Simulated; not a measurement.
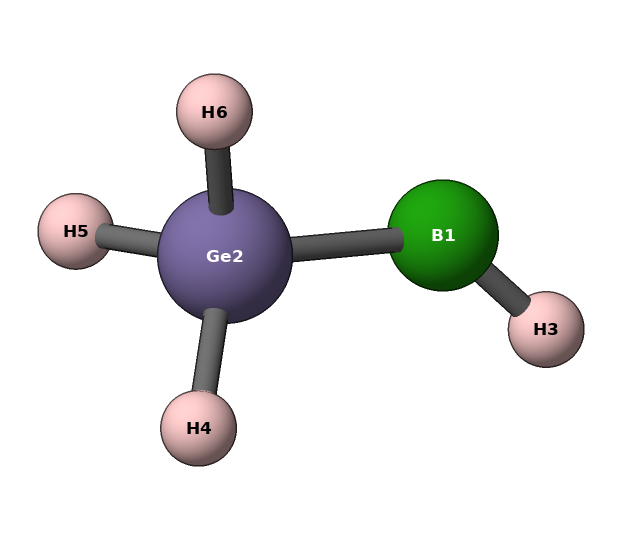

The questions are on Mulliken charges. The species is neutral and a spin doublet. The computed structure is the end point of a PBE0-D4/def2-TZVP optimisation. No frequency run is at hand to confirm it as a minimum. Method: UKS PBE0-D4/def2-TZVP.

Q: Which atom carries the highest charge (most positive or least negative)?

A: H3 (0.07 e).

Q: And the lowest?

A: B1 (−0.07 e).

List the Mulliken charges.

```json
{"atom": "B1", "value (e)": "−0.07"}
{"atom": "Ge2", "value (e)": "−0.03"}
{"atom": "H3", "value (e)": "0.07"}
{"atom": "H4", "value (e)": "0.01"}
{"atom": "H5", "value (e)": "0.01"}
{"atom": "H6", "value (e)": "0.01"}
```

Mulliken values depend strongly on the basis set and can even reverse the polarity of a bond.

Timing: the PBE0-D4/def2-TZVP run behind this (6 atoms in its input) took 23 s of wall time on 2 threads of Arm Neoverse V2. The host was shared, and the program was a development build.
